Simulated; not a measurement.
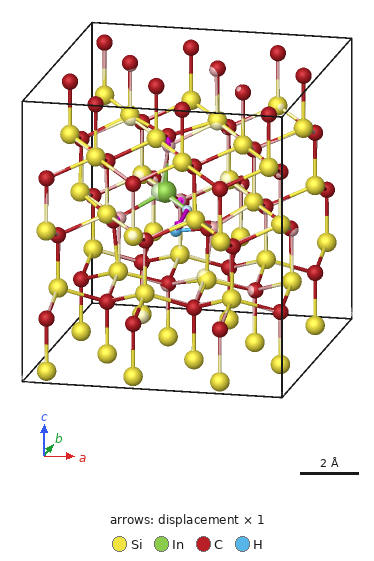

A relaxation of a defect cell of composition Si47InC48H (cell charge −1). The starting structure is drawn faded, the final one solid; purple arrows show the displacements, at their true length.

Style: ball-and-stick. Shown: the cell of the calculation (origin shifted), slightly off an axis.

These are results of DFT, PBEsol, PAW, plane waves, not measurements. Set-up: plane-wave cutoff 420 eV; k-point mesh 1 × 1 × 1; mesh shifted by (0.25, 0.25, 0.25); collinear spin; atoms relaxed in a fixed cell; force threshold 0.03 eV/Å; at most 80 steps.

Describe the change and its energy.

Answer. Over 11 geometry steps the energy falls by 8.661 eV per cell of the calculation. The largest force component goes from 12 to 0.019 eV/Å. The largest move is that of the H atom, 1.02 Å along [−1 −3 −2]. Largest moves by element: H 1.02 Å, C 0.34 Å, In 0.18 Å, Si 0.14 Å. The lattice vectors keep their values. Near-neighbour distances that change, for instance: H–In 1.300 → 1.877 Å, C–In 1.772 → 2.130 Å, C–In 1.772 → 2.067 Å, C–In 2.618 → 2.363 Å. Among the angles between lasting bonds that change: Si–C–H 99.0° → 147.4°, Si–C–H 100.0° → 81.6°, Si–C–In 118.1° → 103.4°.

Limits of the set-up: the cell is charged, on a uniform background, and energies carry no finite-size correction.

The PBEsol relaxation behind this (97 atoms in its input) took 11 s (wall time) on one NVIDIA GB200 GPU, with 8 threads of Arm Neoverse V2. Launch command: `dft run in.yaml --threads 8 --pin off --max-ram 118750MiB --runs-dir r --events-out ev --progress --plain --backend cuda --devices 0, --max-vram 170GiB`. The host was shared with other jobs. The program was a development build.
